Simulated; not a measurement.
**BeSi2: one candidate structure**

Where does BeSi2 go from the start given, YCd2 type (P-3m1, No. 164)?

Computed with an electronic-structure code (DFT PBE, scalar-relativistic, plane waves, PAW, unless a step's input says otherwise).

### Step 1. The starting structure

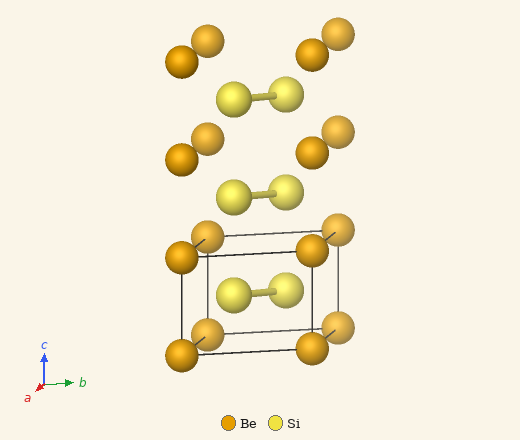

The starting structure, seen slightly off an axis (beryllium amber, silicon yellow). 1×1×3 cells are drawn. Atoms on the faces are drawn again on the opposite ones.

Structure file:

```cif
data_structure
_symmetry_space_group_name_H-M 'P 1'
_symmetry_Int_Tables_number 1
_cell_length_a 3.8807
_cell_length_b 3.8807
_cell_length_c 2.7830
_cell_angle_alpha 90.000
_cell_angle_beta 90.000
_cell_angle_gamma 120.000
_cell_volume 36.30
loop_
_atom_site_label
_atom_site_type_symbol
_atom_site_fract_x
_atom_site_fract_y
_atom_site_fract_z
_atom_site_occupancy
Be1 Be 0.00000 0.00000 0.00000 1
Si1 Si 0.33333 0.66667 0.47830 1
Si2 Si 0.66667 0.33333 0.52170 1
```

### Step 2. Probe: one point at the start

The input, input.yaml:

```yaml
crystal:
  lattice:
    - [3.8807345472, 0.0, 0.0]
    - [-1.9403672736, 3.3608147033, 0.0]
    - [0.0, 0.0, 2.7829674018]
  atoms:
    - { symbol: Be, position: [0.0, 0.0, 0.0] }
    - { symbol: Si, position: [0.3333333333, 0.6666666667, 0.4783] }
    - { symbol: Si, position: [0.6666666667, 0.3333333333, 0.5217] }
basis:
  ecutwfc: 420
kpoints:
  mp_grid: { grid: [6, 6, 6] }
hamiltonian:
  xc: pbe
scf:
  occupations: { method: gaussian, width: 0.1 }
  lower_state_search: "off"
output:
  forces: true
  stress: true
  eigenvalues: true
```

On the command line:

```sh
$ dft run input.yaml --threads 1 --pin off --max-ram 2560MiB --backend cpu --events-out ev --progress --plain --runs-dir out
```

The program printed, cut to the lines that bear on the results:

```text
Warning: RAYON_NUM_THREADS=1 ignored (pool sized by the plan → 1); use --threads N
[...]
Pseudopotentials: kind: paw
Pseudopotential: Be, paw, valence charge 2, recommended cutoff 420 eV (normal), Be.paw
Pseudopotential: Si, paw, valence charge 4, recommended cutoff 420 eV (normal), Si.paw
Functional definition: PBE
[...]
Crystal: 3 atoms, lattice volume = 36.297 Å³
Basis set: ecut = 420 eV, 705 PW (Γ), exchange–correlation on 54×54×40 points (8 copies of the dense FFT grid, shifted against one another)
Bands: 9, of which v1, the nominal top of the filled ones, is band 5 counted from 1 (4 counted from 0)
Symmetry: 12 space group operations
Space group: P-3m1 (ITA 164), of the structure as read, at distance tolerance 3.3e-5 Å
k-points: 34 of 216
[...]
SCF iter   1: F=—  HF=-1362.183008 eV  |F-HF|=—  |Δ(HF+E_count)|=         —  Δρ=4.19e-3  dr2=8.58e-3  ethr=1.77e-3  ⟨swp⟩=5.1  Hψ=2358  notcnv=0
[...]
SCF iter   6: F=-1362.180729 eV  HF=-1362.180729 eV  |F-HF|=3.10e-10  |Δ(HF+E_count)|=   1.13e-8  Δρ=1.19e-6  dr2=5.92e-10  ethr=3.56e-10  ⟨swp⟩=2.8  Hψ=1223  notcnv=0
[...]
SCF converged after 6 iterations
Free energy (F): -1362.180729 eV
[...]
E sigma→0 (E₀):  -1362.178399 eV
Entropy (-TS):   -0.004660 eV (-1.553 meV/atom)
Fermi energy:    10.415245 eV
[...]
--- Forces (eV/Å), atoms counted from 1 ---
  atom   1  Be     0.00000000     0.00000000     0.00000000
  atom   2  Si    -0.00000000    -0.00000000    -0.16816606
  atom   3  Si    -0.00000000     0.00000000     0.16816606
[...]
--- Stress (GPa, compression-positive) ---
       24.588862      -0.000000       0.000000
       -0.000000      24.588862       0.000000
        0.000000       0.000000      -5.712844
  P = ⅓ Tr σ = 14.4883 GPa (144.883 kbar)
--- Band table (eV; the first three rows and the last of 34) ---
  k-point 0: bands = ["-3.9588", "6.7914", "6.7914", "8.2763", "8.2763", "8.7169", "12.4760", "12.5448", "15.4875"]
[...]
```

Wall time 0.58 s (1 thread of Intel Xeon 6975P-C (Granite Rapids), shared host); peak memory 0.32 GiB.

From the probe: pressure 14.5 GPa, largest force 0.17 eV/Å, gap on this mesh none (metal). With stress or forces this large, a rough relaxation on a coarse mesh goes ahead of the careful one.

### Step 3. Rough relaxation on the coarse mesh

input.yaml, as its differences from that of step 2:

```diff
@@ -22 +22,6 @@
   eigenvalues: true
+relax:
+  adjacent_minimum: "off"
+  f_tol: 0.04
+  max_steps: 70
+  cell: { stress_tol: 0.4 }
```

On the command line:

```sh
$ dft run input.yaml --threads 1 --pin off --max-ram 2560MiB --backend cpu --events-out ev --progress --plain --runs-dir out
```

The program printed:

```text
Warning: RAYON_NUM_THREADS=1 ignored (pool sized by the plan → 1); use --threads N
Engine: dft, x86_64-unknown-linux-gnu
Pseudopotentials: kind: paw
Pseudopotential: Be, paw, valence charge 2, recommended cutoff 420 eV (normal), Be.paw
Pseudopotential: Si, paw, valence charge 4, recommended cutoff 420 eV (normal), Si.paw
Functional definition: PBE
  parameter kappa = 0.804
  parameter beta = 0.06672455060314922
  exchange = pbe_x(kappa = kappa, mu = beta*pi^2/3)
  correlation = pbe_c(beta = beta)
Crystal: 3 atoms, lattice volume = 36.297 Å³
Basis set: ecut = 420 eV, 705 PW (Γ), exchange–correlation on 54×54×40 points (8 copies of the dense FFT grid, shifted against one another)
Bands: 9, of which v1, the nominal top of the filled ones, is band 5 counted from 1 (4 counted from 0)
Symmetry: 12 space group operations
Space group: P-3m1 (ITA 164), of the structure as read, at distance tolerance 3.3e-5 Å
k-points: 34 of 216
Non-local potential: Be, projectors of the file, l = 0: 2, l = 1: 2, l = 2: 1
Non-local potential: Si, projectors of the file, l = 0: 2, l = 1: 2, l = 2: 2
PAW form: soft (Blöchl's): semilocal exchange-correlation on the pseudo side does not see the compensation charge
PAW one-centre angular grid: Be, 110 points (default); XC on 64 Gauss nodes
PAW one-centre angular grid: Si, 110 points (default); XC on 64 Gauss nodes
Initial density: superposition of atomic densities (neutral atoms: chi_scale 0, normalization atom), corrected by the library's trained network
Initial wavefunctions: pseudopotential atomic-orbital guess
Functional: x = pbe(κ = 0.804, μ = 0.2195149727645171), c = pbe(β = 0.06672455060314922)
SCF iter   1: F=—  HF=-1362.183008 eV  |F-HF|=—  |Δ(HF+E_count)|=         —  Δρ=4.19e-3  dr2=8.58e-3  ethr=1.77e-3  ⟨swp⟩=5.1  Hψ=2358  notcnv=0
preconditioner: auto → none  [metal: Δε(μ)=0.029 eV  Ē_g=9.271 eV  σ=0.100 eV  W_gap=0.16  n_scr=6 (ndim 8)  ℏωp=19.5 eV  f_vac=0.000  D(μ)=0.81/eV (n_scr^D=6)  sad-step TF]
SCF iter   2: F=—  HF=-1362.181402 eV  |F-HF|=—  |Δ(HF+E_count)|=   1.61e-3  Δρ=2.45e-3  dr2=2.90e-3  ethr=8.58e-5  ⟨swp⟩=1.0  Hψ=578  notcnv=0
SCF iter   3: F=—  HF=-1362.180741 eV  |F-HF|=—  |Δ(HF+E_count)|=   6.61e-4  Δρ=1.85e-4  dr2=1.64e-5  ethr=2.90e-5  ⟨swp⟩=2.4  Hψ=441  notcnv=0
SCF iter   4: F=—  HF=-1362.180729 eV  |F-HF|=—  |Δ(HF+E_count)|=   1.23e-5  Δρ=3.66e-5  dr2=4.56e-7  ethr=1.64e-7  ⟨swp⟩=2.4  Hψ=466  notcnv=0
iter 5 did not close the SCF: its close was put off for the readings that it lacked (scf_convergence_deferred on its scf_iter line)
SCF iter   5: F=-1362.180729 eV  HF=-1362.180729 eV  |F-HF|=2.12e-8  |Δ(HF+E_count)|=   2.39e-7  Δρ=8.20e-6  dr2=3.56e-8  ethr=4.56e-9  ⟨swp⟩=1.8  Hψ=407  notcnv=0
SCF iter   6: F=-1362.180729 eV  HF=-1362.180729 eV  |F-HF|=3.10e-10  |Δ(HF+E_count)|=   1.11e-8  Δρ=1.19e-6  dr2=5.92e-10  ethr=3.56e-10  ⟨swp⟩=2.8  Hψ=1223  notcnv=0
SCF 1 converged in 6 iterations: F = -1362.180729 eV  dr2 = 5.92e-10
relax step   1: F+E_penalty+E_count = -1362.18072890 eV  Δ(F+E_penalty+E_count) = +0.000e0 eV  max|allowed force component| = 1.682e-1 eV/Å  Δτ_max = 0.0000 Å  P = +14.488 GPa  Ω = 36.297 Å³  (6 SCF iters, dr2 threshold 1.00e-7 eV, accepted)
Crystal: 3 atoms, lattice volume = 37.387 Å³
Basis set: ecut = 420 eV, 717 PW (Γ), exchange–correlation on 54×54×40 points (8 copies of the dense FFT grid, shifted against one another)
Initial density: handed on by an earlier stage of this run
Initial wavefunctions: those handed on with the density
iter 1 solved again at ethr=4.26e-4 eV; its pass at ethr=3.10e-3 eV (dr2=4.26e-2 eV) is discarded
SCF iter   1: F=—  HF=-1362.595113 eV  |F-HF|=—  |Δ(HF+E_count)|=         —  Δρ=1.01e-2  dr2=4.32e-2  ethr=4.26e-4  ⟨swp⟩=1.0  Hψ=2706  notcnv=0
preconditioner: auto → none  [metal: Δε(μ)=0.078 eV  Ē_g=9.143 eV  σ=0.100 eV  W_gap=0.42  n_scr=6 (ndim 8)  ℏωp=19.2 eV  f_vac=0.000  D(μ)=1.55/eV (n_scr^D=8)]
SCF iter   2: F=—  HF=-1362.581770 eV  |F-HF|=—  |Δ(HF+E_count)|=   1.33e-2  Δρ=3.27e-3  dr2=3.80e-3  ethr=4.26e-4  ⟨swp⟩=1.9  Hψ=425  notcnv=0
SCF iter   3: F=—  HF=-1362.580527 eV  |F-HF|=—  |Δ(HF+E_count)|=   1.24e-3  Δρ=8.40e-4  dr2=3.28e-4  ethr=3.80e-5  ⟨swp⟩=2.1  Hψ=472  notcnv=0
SCF iter   4: F=—  HF=-1362.580424 eV  |F-HF|=—  |Δ(HF+E_count)|=   1.03e-4  Δρ=1.42e-4  dr2=7.47e-6  ethr=3.28e-6  ⟨swp⟩=2.1  Hψ=450  notcnv=0
SCF iter   5: F=—  HF=-1362.580393 eV  |F-HF|=—  |Δ(HF+E_count)|=   3.14e-5  Δρ=1.20e-5  dr2=2.18e-8  ethr=3.00e-9  ⟨swp⟩=3.7  Hψ=1654  notcnv=0
SCF iter   6: F=-1362.580393 eV  HF=-1362.580393 eV  |F-HF|=1.80e-10  |Δ(HF+E_count)|=   1.05e-8  Δρ=1.62e-6  dr2=7.71e-10  ethr=2.18e-10  ⟨swp⟩=1.4  Hψ=937  notcnv=0
SCF 2 converged in 6 iterations: F = -1362.580393 eV  dr2 = 7.71e-10
relax step   2: F+E_penalty+E_count = -1362.58039264 eV  Δ(F+E_penalty+E_count) = -3.997e-1 eV  max|allowed force component| = 4.387e-2 eV/Å  Δτ_max = 0.0010 Å  P = +6.102 GPa  Ω = 37.387 Å³  energy of the carried Pulay correction = -2.667e-4 eV  (6 SCF iters, dr2 threshold 3.00e-7 eV, accepted)
Crystal: 3 atoms, lattice volume = 37.542 Å³
Basis set: ecut = 420 eV, 711 PW (Γ), exchange–correlation on 54×54×40 points (8 copies of the dense FFT grid, shifted against one another)
iter 1 solved again at ethr=2.53e-4 eV; its pass at ethr=3.10e-3 eV (dr2=2.53e-2 eV) is discarded
SCF iter   1: F=—  HF=-1362.856040 eV  |F-HF|=—  |Δ(HF+E_count)|=         —  Δρ=8.33e-3  dr2=2.63e-2  ethr=2.53e-4  ⟨swp⟩=1.0  Hψ=2722  notcnv=0
preconditioner: auto → none  [metal: Δε(μ)=0.048 eV  Ē_g=9.180 eV  σ=0.100 eV  W_gap=0.25  n_scr=6 (ndim 8)  ℏωp=19.2 eV  f_vac=0.000  D(μ)=1.53/eV (n_scr^D=8)]
SCF iter   2: F=—  HF=-1362.847747 eV  |F-HF|=—  |Δ(HF+E_count)|=   8.29e-3  Δρ=3.12e-3  dr2=3.38e-3  ethr=2.53e-4  ⟨swp⟩=1.1  Hψ=311  notcnv=0
SCF iter   3: F=—  HF=-1362.846736 eV  |F-HF|=—  |Δ(HF+E_count)|=   1.01e-3  Δρ=4.49e-4  dr2=1.64e-4  ethr=3.38e-5  ⟨swp⟩=2.0  Hψ=474  notcnv=0
SCF iter   4: F=—  HF=-1362.846649 eV  |F-HF|=—  |Δ(HF+E_count)|=   8.68e-5  Δρ=1.08e-4  dr2=4.93e-6  ethr=1.64e-6  ⟨swp⟩=2.4  Hψ=451  notcnv=0
SCF iter   5: F=-1362.846648 eV  HF=-1362.846648 eV  |F-HF|=4.94e-9  |Δ(HF+E_count)|=   1.21e-6  Δρ=1.94e-5  dr2=8.40e-8  ethr=3.00e-9  ⟨swp⟩=5.5  Hψ=1668  notcnv=0
SCF 3 converged in 5 iterations: F = -1362.846648 eV  dr2 = 8.40e-8
relax step   3: F+E_penalty+E_count = -1362.84664765 eV  Δ(F+E_penalty+E_count) = -2.663e-1 eV  max|allowed force component| = 2.876e-2 eV/Å  Δτ_max = 0.0027 Å  P = +4.398 GPa  Ω = 37.542 Å³  energy of the carried Pulay correction = -3.038e-4 eV  (5 SCF iters, dr2 threshold 3.00e-7 eV, accepted)
Crystal: 3 atoms, lattice volume = 38.177 Å³
Basis set: ecut = 420 eV, 735 PW (Γ), exchange–correlation on 54×54×40 points (8 copies of the dense FFT grid, shifted against one another)
iter 1 solved again at ethr=7.10e-5 eV; its pass at ethr=3.10e-3 eV (dr2=7.10e-3 eV) is discarded
SCF iter   1: F=—  HF=-1362.877977 eV  |F-HF|=—  |Δ(HF+E_count)|=         —  Δρ=4.51e-3  dr2=7.29e-3  ethr=7.10e-5  ⟨swp⟩=1.0  Hψ=2685  notcnv=0
preconditioner: auto → none  [metal: Δε(μ)=0.104 eV  Ē_g=9.106 eV  σ=0.100 eV  W_gap=0.48  n_scr=6 (ndim 8)  ℏωp=19.0 eV  f_vac=0.000  D(μ)=1.42/eV (n_scr^D=8)]
SCF iter   2: F=—  HF=-1362.875868 eV  |F-HF|=—  |Δ(HF+E_count)|=   2.11e-3  Δρ=1.80e-3  dr2=1.12e-3  ethr=7.10e-5  ⟨swp⟩=1.0  Hψ=306  notcnv=0
SCF iter   3: F=—  HF=-1362.875532 eV  |F-HF|=—  |Δ(HF+E_count)|=   3.36e-4  Δρ=1.00e-4  dr2=3.38e-6  ethr=1.12e-5  ⟨swp⟩=1.9  Hψ=447  notcnv=0
SCF iter   4: F=—  HF=-1362.875487 eV  |F-HF|=—  |Δ(HF+E_count)|=   4.53e-5  Δρ=1.33e-5  dr2=6.08e-8  ethr=3.00e-9  ⟨swp⟩=5.9  Hψ=1785  notcnv=0
SCF iter   5: F=-1362.875487 eV  HF=-1362.875487 eV  |F-HF|=1.48e-8  |Δ(HF+E_count)|=   3.49e-9  Δρ=4.70e-6  dr2=2.02e-8  ethr=6.08e-10  ⟨swp⟩=2.0  Hψ=1069  notcnv=0
SCF 4 converged in 5 iterations: F = -1362.875487 eV  dr2 = 2.02e-8
relax step   4: F+E_penalty+E_count = -1362.87548658 eV  Δ(F+E_penalty+E_count) = -2.884e-2 eV  max|allowed force component| = 6.010e-2 eV/Å  Δτ_max = 0.0120 Å  P = +2.432 GPa  Ω = 38.177 Å³  energy of the carried Pulay correction = -4.549e-4 eV  (5 SCF iters, dr2 threshold 3.00e-7 eV, accepted)
Crystal: 3 atoms, lattice volume = 38.776 Å³
Basis set: ecut = 420 eV, 747 PW (Γ), exchange–correlation on 54×54×40 points (8 copies of the dense FFT grid, shifted against one another)
iter 1 solved again at ethr=1.92e-5 eV; its pass at ethr=3.10e-3 eV (dr2=1.92e-3 eV) is discarded
SCF iter   1: F=—  HF=-1362.888459 eV  |F-HF|=—  |Δ(HF+E_count)|=         —  Δρ=2.33e-3  dr2=1.92e-3  ethr=1.92e-5  ⟨swp⟩=1.5  Hψ=2626  notcnv=0
preconditioner: auto → none  [metal: Δε(μ)=0.149 eV  Ē_g=9.042 eV  σ=0.100 eV  W_gap=0.50  n_scr=6 (ndim 8)  ℏωp=18.9 eV  f_vac=0.000  D(μ)=1.96/eV (n_scr^D=14)]
SCF iter   2: F=—  HF=-1362.887937 eV  |F-HF|=—  |Δ(HF+E_count)|=   5.22e-4  Δρ=9.38e-4  dr2=2.71e-4  ethr=1.92e-5  ⟨swp⟩=1.1  Hψ=313  notcnv=0
SCF iter   3: F=—  HF=-1362.887824 eV  |F-HF|=—  |Δ(HF+E_count)|=   1.13e-4  Δρ=1.78e-4  dr2=2.66e-5  ethr=2.71e-6  ⟨swp⟩=2.1  Hψ=478  notcnv=0
SCF iter   4: F=—  HF=-1362.887816 eV  |F-HF|=—  |Δ(HF+E_count)|=   8.11e-6  Δρ=4.72e-5  dr2=4.28e-7  ethr=2.66e-7  ⟨swp⟩=2.4  Hψ=446  notcnv=0
SCF iter   5: F=-1362.887816 eV  HF=-1362.887816 eV  |F-HF|=2.20e-9  |Δ(HF+E_count)|=   7.26e-9  Δρ=5.45e-6  dr2=4.23e-9  ethr=3.00e-9  ⟨swp⟩=5.1  Hψ=1634  notcnv=0
SCF 5 converged in 5 iterations: F = -1362.887816 eV  dr2 = 4.23e-9
relax step   5: F+E_penalty+E_count = -1362.88781611 eV  Δ(F+E_penalty+E_count) = -1.233e-2 eV  max|allowed force component| = 3.154e-3 eV/Å  Δτ_max = 0.0441 Å  P = +0.717 GPa  Ω = 38.776 Å³  energy of the carried Pulay correction = -5.950e-4 eV  (5 SCF iters, dr2 threshold 3.00e-7 eV, accepted)
Crystal: 3 atoms, lattice volume = 39.057 Å³
iter 1 solved again at ethr=1.93e-7 eV; its pass at ethr=3.10e-3 eV (dr2=1.93e-5 eV) is discarded
SCF iter   1: F=—  HF=-1362.888421 eV  |F-HF|=—  |Δ(HF+E_count)|=         —  Δρ=2.31e-4  dr2=1.98e-5  ethr=1.93e-7  ⟨swp⟩=2.3  Hψ=2475  notcnv=0
preconditioner: auto → none  [metal: Δε(μ)=0.043 eV  Ē_g=8.980 eV  σ=0.100 eV  W_gap=0.23  n_scr=6 (ndim 8)  ℏωp=18.8 eV  f_vac=0.000  D(μ)=1.94/eV (n_scr^D=14)]
SCF iter   2: F=—  HF=-1362.888361 eV  |F-HF|=—  |Δ(HF+E_count)|=   6.06e-5  Δρ=1.01e-4  dr2=3.03e-6  ethr=1.93e-7  ⟨swp⟩=2.2  Hψ=462  notcnv=0
SCF iter   3: F=—  HF=-1362.888359 eV  |F-HF|=—  |Δ(HF+E_count)|=   2.01e-6  Δρ=2.92e-5  dr2=5.62e-7  ethr=3.03e-8  ⟨swp⟩=2.1  Hψ=479  notcnv=0
SCF iter   4: F=-1362.888358 eV  HF=-1362.888358 eV  |F-HF|=5.85e-10  |Δ(HF+E_count)|=   2.46e-7  Δρ=4.48e-6  dr2=4.12e-9  ethr=3.00e-9  ⟨swp⟩=5.1  Hψ=1593  notcnv=0
SCF 6 converged in 4 iterations: F = -1362.888358 eV  dr2 = 4.12e-9
relax step   6: F+E_penalty+E_count = -1362.88835848 eV  Δ(F+E_penalty+E_count) = -5.424e-4 eV  max|allowed force component| = 8.330e-4 eV/Å  Δτ_max = 0.0033 Å  P = -0.038 GPa  Ω = 39.057 Å³  energy of the carried Pulay correction = -6.601e-4 eV  (4 SCF iters, dr2 threshold 3.00e-7 eV, accepted)
Basis set: ecut = 420 eV, 747 PW (Γ), exchange–correlation on 60×60×36 points (8 copies of the dense FFT grid, shifted against one another)
Initial wavefunctions: pseudopotential atomic-orbital guess (no wavefunctions were taken with the density)
iter 1 solved again at ethr=1.41e-7 eV; its pass at ethr=3.10e-3 eV (dr2=1.41e-5 eV) is discarded
SCF iter   1: F=—  HF=-1362.891636 eV  |F-HF|=—  |Δ(HF+E_count)|=         —  Δρ=1.91e-4  dr2=1.26e-6  ethr=1.41e-7  ⟨swp⟩=2.9  Hψ=3135  notcnv=0
SCF iter   2: F=—  HF=-1362.891605 eV  |F-HF|=—  |Δ(HF+E_count)|=   3.11e-5  Δρ=9.70e-5  dr2=3.28e-7  ethr=1.26e-8  ⟨swp⟩=2.1  Hψ=483  notcnv=0
SCF iter   3: F=-1362.891608 eV  HF=-1362.891608 eV  |F-HF|=3.05e-10  |Δ(HF+E_count)|=   3.18e-6  Δρ=2.08e-6  dr2=1.29e-9  ethr=1.92e-11  ⟨swp⟩=3.1  Hψ=1310  notcnv=0
SCF 7 converged in 3 iterations: F = -1362.891608 eV  dr2 = 1.29e-9
relax step   7: F+E_penalty+E_count = -1362.89160850 eV  Δ(F+E_penalty+E_count) = -3.250e-3 eV  max|allowed force component| = 8.239e-4 eV/Å  Δτ_max = 0.0000 Å  P = +0.045 GPa  Ω = 39.057 Å³  stress off target by 4.64e-2 GPa  SCF on the basis re-selected at this cell (its energy is not comparable with the rows above)  (3 SCF iters)
basis re-selected at this cell: Δ(F+E_penalty+E_count) = -3.250e-3 eV, ΔP = +0.083 GPa vs the last step (what re-selecting the basis moved, of the pressure what is left beyond the Pulay correction that the steps carried, after the strain that the cell walked since its last selection, with what the two solves' SCF thresholds leave and, on support functions, any second-order correction that the steps lacked; it is no measure of the basis error at this ecutwfc). The dense FFT grid was sized anew with the basis: this SCF ran on 30×30×18 points, the steps before it on 27×27×20, so part of this shift can come from that change (see relax.cell in the input reference). This SCF's stress stands 4.64e-2 GPa from its target on what of the cell is left free (relax.cell.stress_tol is 4.00e-1 GPa) and its largest allowed force component is 8.24e-4 eV/Å (relax.f_tol is 4.00e-2 eV/Å): within both
SCF converged after 3 iterations
Free energy (F): -1362.891608 eV
Harris-Foulkes:  -1362.891608 eV  (|F-HF|=3.05e-10)
Internal energy: -1362.881921 eV  (E = F + TS)
E sigma→0 (E₀):  -1362.886765 eV
Entropy (-TS):   -0.009687 eV (-3.229 meV/atom)
Fermi energy:    9.678018 eV
--- Per-component energies (eV) ---
  E_band       = 40.391579
  E_kinetic    = 101.071048
  E_local      = -4.936754  (includes V_loc(G=0)·N_el)
  E_nonlocal   = 55.547149
  E_hartree    = 4.934583
  E_xc         = -131.035481
  E_vxc        = -115.563045  (∫ρ·V_xc dr)
  E_paw        = -1084.244757  (= ΣΔE_a)
  E_vpaw       = -5.596037  (= ΣTr[D̂ρ^β])
  E_aug_tail   = 0.000013  (compensation charges beyond the density's cutoff)
  E_ewald      = -304.217721
  E_smearing   = -0.009687  (= −TS)
  E_closure    = -0.000000  (closes the sum)
  Σ components = -1362.891608   (vs F -1362.891608, Δ=0.00e0)
--- Forces (eV/Å), atoms counted from 1 ---
  atom   1  Be     0.00000000     0.00000000     0.00000000
  atom   2  Si     0.00000000     0.00000000    -0.00082393
  atom   3  Si     0.00000000    -0.00000000     0.00082393
  max |Σ_I F_I| component: 3.70e-17 eV/Å
--- Stress (GPa, compression-positive) ---
        0.044185       0.000000      -0.000000
        0.000000       0.044185      -0.000000
       -0.000000      -0.000000       0.046381
  P = ⅓ Tr σ = 0.0449 GPa (0.449 kbar)
--- Band table (eV; the first three rows and the last of 34) ---
  k-point 0: bands = ["-4.2082", "5.0471", "5.3903", "5.3903", "6.6687", "6.6687", "9.3035", "16.4747", "18.1790"]
  k-point 1: bands = ["-3.5843", "5.6550", "5.9598", "5.9598", "7.2981", "7.2981", "9.3828", "11.4823", "19.6274"]
  k-point 2: bands = ["-1.7435", "5.6883", "7.3928", "7.5808", "7.5808", "9.1784", "9.1784", "10.9096", "15.0048"]
  k-point 33: bands = ["3.7612", "3.7612", "4.5717", "4.5717", "4.9429", "8.3508", "12.4646", "14.5101", "14.5101"]
--- Relaxed structure (6 steps of the walk, 6 accepted, 1 SCFs on fresh bases) ---
  F+E_penalty+E_count = -1362.89160850 eV   max|allowed force component| = 8.239e-4 eV/Å   (the final SCF, on the basis selected at the relaxed cell)
  cell:  # Å, volume = 39.0574 Å³
    - [4.246175701174969, -3.762249823919708e-35, -2.0164313903184915e-18]
    - [-2.1230878505874844, 3.677296026149724, 1.008215695159257e-18]
    - [-1.4460310951193457e-18, 8.633597368683487e-33, 2.5013637895955303]
  atoms:
    - { symbol: Be, position: [3.810773173288302e-34, 1.0665180723127406e-34, -2.5972328955638063e-20] }
    - { symbol: Si, position: [0.3333333333333333, 0.6666666666666666, 0.5002351091382704] }
    - { symbol: Si, position: [0.6666666666666665, 0.3333333333333333, 0.4997648908617297] }
```

Run time: 3.9 s. Hardware: 1 thread of Intel Xeon 6975P-C (Granite Rapids), shared host; peak memory 0.33 GiB.

Relaxation path:

```
step  energy from step 1 (eV/cell)  largest force component (eV/Å)  pressure (GPa)  volume (Å³)
   1                        0.0000                          0.1682           14.49        36.30
   2                       -0.3997                          0.0439            6.10        37.39
   3                       -0.6659                          0.0288            4.40        37.54
   4                       -0.6948                          0.0601            2.43        38.18
   5                       -0.7071                          0.0032            0.72        38.78
   6                       -0.7076                          0.0008           -0.04        39.06
   7                       -0.7109                          0.0008            0.04        39.06
```

Step 1 is the start. Step 7 repeats the geometry before it on a plane-wave basis chosen anew for that cell, so its energy need not be comparable with the rows above.

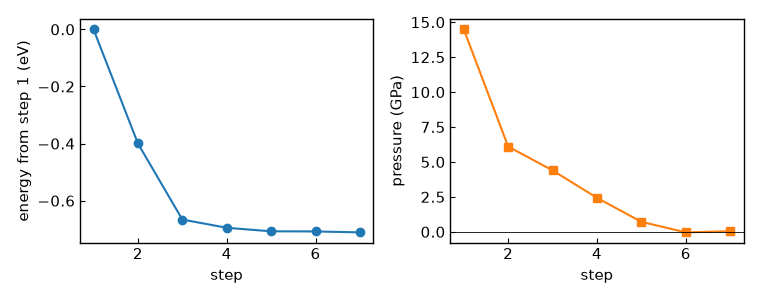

Energy and pressure along the relaxation.

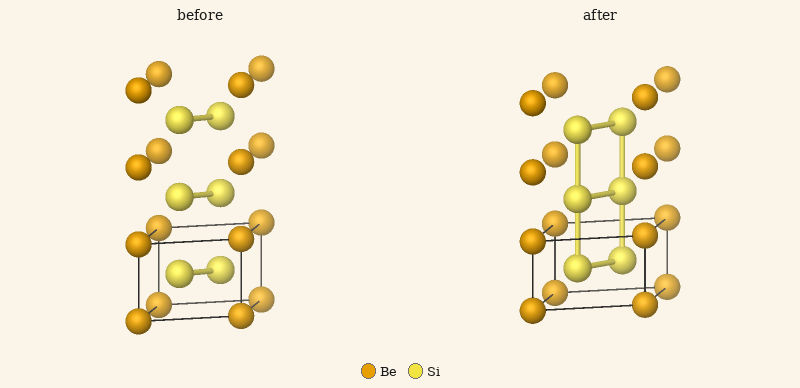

Before and after, at one scale.

|  | before | after | change |
| --- | --- | --- | --- |
| a (Å) | 3.881 | 4.246 | +9.4 % |
| b (Å) | 3.881 | 4.246 | +9.4 % |
| c (Å) | 2.783 | 2.501 | -10.1 % |
| volume (Å³/atom) | 12.10 | 13.02 | +7.6 % |
| shortest distance (Å) | 2.244 | 2.452 | +9.3 % |
| space group (0.01 Å) | P-3m1 | P6/mmm | changed |

Forces and stress were held to the start's 12 operations: a distortion of lower symmetry was not tested.

(Part 1 of 2 ends here.)
